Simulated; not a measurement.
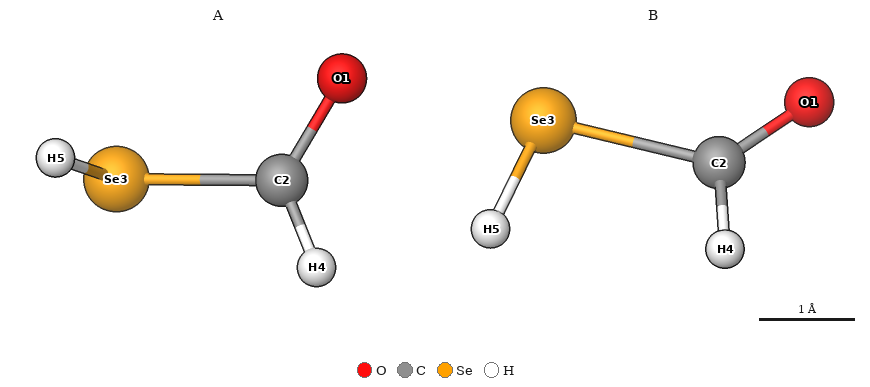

Two geometries of CH$_{2}$OSe (coarse preliminary run), drawn at one scale. One is the start of a relaxation, the other its converged end. The picture is a ball-and-stick view, seen at a tilt.

Level of theory: RKS PBE-D4/def2-SVP. Set-up: force threshold 0.03 eV/Å; at most 200 steps.

Question: Which of the two is the end point?

Answer: Structure B is the relaxed one. The start comes from a force field. The energy falls by 18.5 kcal/mol in 9 accepted moves (10 points after the start). Largest force component: 5.6 eV/Å at the start, 0.028 eV/Å at the end. The line search rejected the trial step at point 2 of the run, counted from 0. H5 moves most after the best rigid fit: 0.80 Å. By element the largest moves are H 0.80 Å, Se 0.69 Å, O 0.60 Å, C 0.19 Å. Among the contacts that change: C2–H4 1.028 → 1.126 Å, C2–Se3 1.898 → 1.958 Å, O1–C2 1.248 → 1.203 Å, Se3–H5 1.517 → 1.486 Å. Bond angles that change, for instance: O1–C2–Se3 118.7° → 123.4°, Se3–C2–H4 116.3° → 112.1°. Among other motions, groups turn about C2–Se3 by about 90°. The run took 17 s on 2 threads of Arm Neoverse N1 (shared host).
